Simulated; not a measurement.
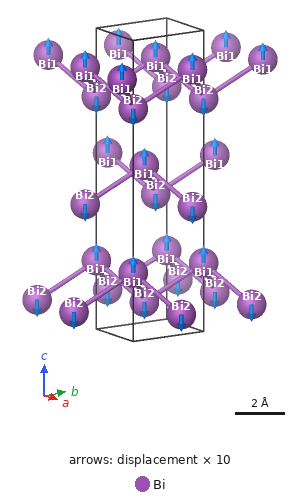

A relaxation of solid Bi (built on the A7 type). The starting structure is drawn; blue arrows show the displacements (the part carried along by the change of the cell is left out), 10 times their true length.

The picture is a ball-and-stick view of the conventional cell (3 times the calculation's cell), seen slightly off an axis. Lengths and directions refer to the drawn axes.

All numbers below come from DFT PBE, scalar-relativistic, plane waves, PAW.

Input
```yaml
crystal:
  lattice:
    - [2.2251432831, 1.2846870735, 4.1262563025]
    - [-2.2251432831, 1.2846870735, 4.1262563025]
    - [0.0, -2.5693741469, 4.1262563025]
  atoms:
    - { symbol: Bi, position: [0.22754, 0.22754, 0.22754] }
    - { symbol: Bi, position: [0.77246, 0.77246, 0.77246] }
basis:
  ecutwfc: 600
  ecutrho_ratio: 5
kpoints:
  mp_grid: { grid: [12, 12, 12] }
hamiltonian:
  xc: pbe
scf:
  occupations: { method: gaussian, width: 0.05 }
output:
  forces: true
  stress: true
  eigenvalues: true
relax:
  f_tol: 0.01
  max_steps: 60
  cell: { stress_tol: 0.15 }
```

**What happened in the run?**

Over 4 accepted moves (5 points after the start) the energy falls by 53.7 meV per atom. Largest force component: 0.94 eV/Å at the start, 0.0041 eV/Å at the end. Pressure: 4.28 GPa at the start and −0.02 GPa at the end. At 1 point the geometry stayed and the basis and grid were re-selected for the new cell (energy shift of less than 0.05 meV per atom at most each time). The largest moves relative to the cell, 0.072 Å, are those of Bi1 and Bi2. Bi1 goes along +c. The drawn cell changes as follows: a = b 4.450 → 4.581 Å (+2.9 %), c 12.379 → 12.207 Å (−1.4 %); the volume changes by +4.5 %. Among the contacts that change: Bi1–Bi2 2.979 → 3.106 Å. The space group stays R-3m (No. 166). The run took of the order of 70 core-seconds on a shared host.
